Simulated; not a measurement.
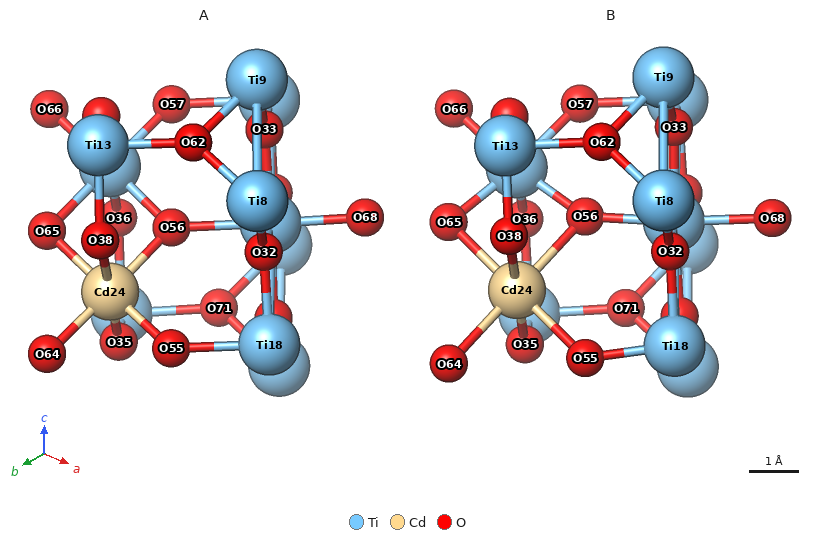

Two geometries of a defect cell of composition Ti₂₃CdO₄₈ (cell charge −2), drawn at one scale. One is the start of a relaxation, the other its converged end. A ball-and-stick model of the atoms within 4.2 Å of the atom that moves most (axes of the cell of the calculation (origin shifted)), seen from a free direction.

Method: DFT, PBEsol, PAW, plane waves. (plane-wave cutoff 420 eV; k-point mesh 1 × 1 × 1; mesh shifted by (0.25, 0.25, 0.25); no spin polarisation; atoms relaxed in a fixed cell; force threshold 0.03 eV/Å; at most 80 steps)

Q: Which geometry has the lower energy?

A: Structure B is the relaxed one. The largest move is that of an O atom, 0.28 Å roughly along [1 −1 3]. Largest moves by element: O 0.28 Å, Ti 0.09 Å, Cd 0.07 Å. The cell stays as it was. Some distances before and after: Cd–O 1.923 → 2.195 Å, Cd–O 1.962 → 2.197 Å, O–Ti 2.029 → 1.833 Å, Cd–O 1.937 → 2.122 Å. Among the angles between lasting bonds that change: Ti–O–Ti 129.5° → 144.8°, Ti–O–Cd 131.1° → 122.7°, Ti–O–Cd 99.4° → 92.5°. Over 9 geometry steps the energy falls by 4.231 eV per cell of the calculation. Largest force component: 4.5 eV/Å at the start, 0.027 eV/Å at the end.

Limits of the set-up: the cell is charged, on a uniform background, and energies carry no finite-size correction.

The PBEsol relaxation behind this (72 atoms in its input) took 8.3 s of wall time on one NVIDIA GB200 GPU, with 8 threads of Arm Neoverse V2. Launch command: `dft run in.yaml --threads 8 --pin off --max-ram 118750MiB --runs-dir r --events-out ev --progress --plain --backend cuda --devices 0, --max-vram 170GiB`. The host was shared with other jobs. The program was a development build.
